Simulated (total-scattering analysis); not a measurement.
# Liquid MgCl₂: partial g(r) and coordination numbers

The sample is liquid MgCl₂ at 1050 K, 72 atoms in a periodic box. The method: ab initio molecular dynamics, DFT, PBE, plane waves, PAW, Langevin thermostat, no spin, fixed volume, run in the unnamed code. The density is 1.67 g/cm³, the mean pressure 0.7 GPa. All curves are averages over 1.0 ps. That is long enough for bond lengths and angles, too short for slow changes of the network. How it was made: a classical melt of SiO2 with the elements renamed and the cell rescaled, then run at 1560 K with the same functional and set to 1050 K at once.

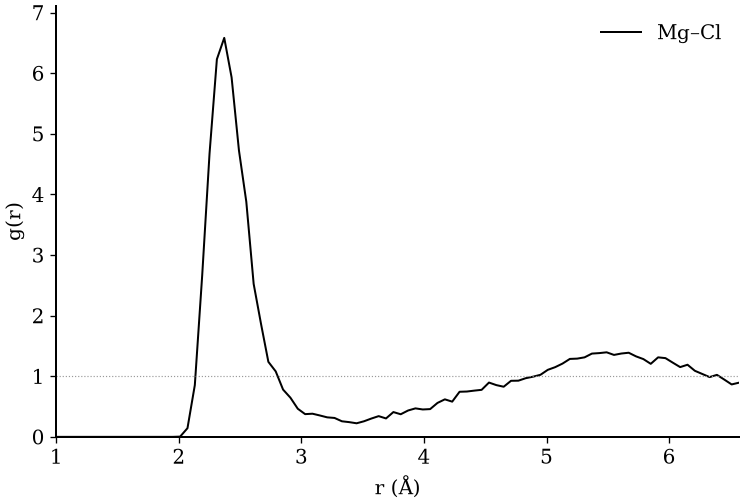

The Mg–Cl curve has its first peak at 2.36 Å and its first minimum at 3.42 Å. Counting up to there gives 4.57 Cl atoms around each Mg. Seen from Cl there are 2.28 Mg: the same bonds, shared out over 2.00 times as many atoms. g(r) doesn't fall to zero there (it stays at 0.24), so the count depends somewhat on where the shell is taken to end. Cl–Cl and Mg–Mg are left out.

Values given without a source come from calculations.

Cost of the run (unnamed code, dynamics stopped short of 564 steps, PBE, MgCl2, 72 atoms, k-mesh 1×1×1, cutoff 330 eV): 1.6 h of wall time on 4 threads of Arm Neoverse V1, shared host.
